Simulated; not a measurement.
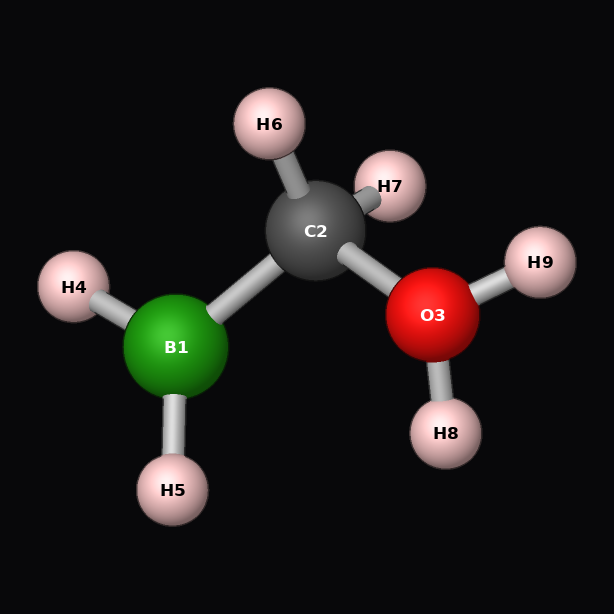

The questions are on Mulliken charges. Charge +1, singlet. Computed geometry: PBE-D4/def2-SVP optimisation. No frequency run is at hand to confirm it as a minimum. Properties computed with RKS PBE-D4/def2-SVP.

Give the Mulliken charges atom by atom.

```
atom  value (e)
  B1       0.00
  C2       0.04
  O3      −0.06
  H4       0.09
  H5       0.06
  H6       0.16
  H7       0.15
  H8       0.27
  H9       0.27
```

Mulliken values depend strongly on the basis set and can even reverse the polarity of a bond.

Timing: the run behind this (9 atoms in its input) took 11 s of wall time on 2 threads of Arm Neoverse V2. The host was shared with other jobs. The program was a development build.
